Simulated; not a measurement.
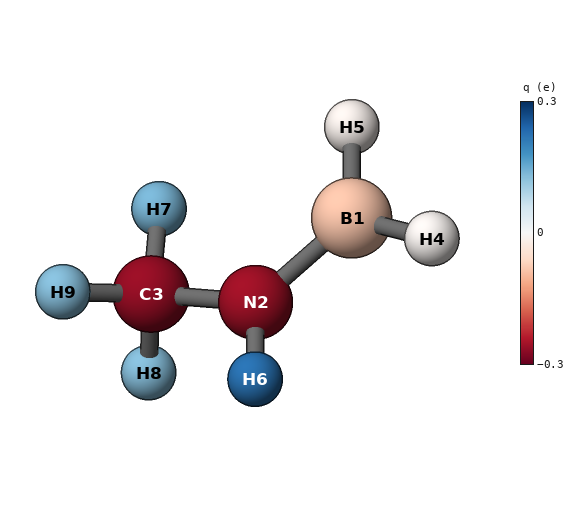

Atoms are coloured by their Mulliken charges. The computed structure is the end point of a PBE0-D4/def2-TZVP optimisation. Level of theory: RKS PBE0-D4/def2-TZVP.

Give the Mulliken charges atom by atom.

```csv
atom,value (e)
B1,−0.08
N2,−0.25
C3,−0.26
H4,−0.01
H5,−0.01
H6,0.22
H7,0.14
H8,0.13
H9,0.13
```

Mulliken values depend strongly on the basis set and can even reverse the polarity of a bond.

Run time: the PBE0-D4/def2-TZVP vibrational analysis behind this (9 atoms in its input) took 81 s (wall time) on 4 threads of Intel Xeon at 2.5 GHz. The host was shared, and the program was a development build.
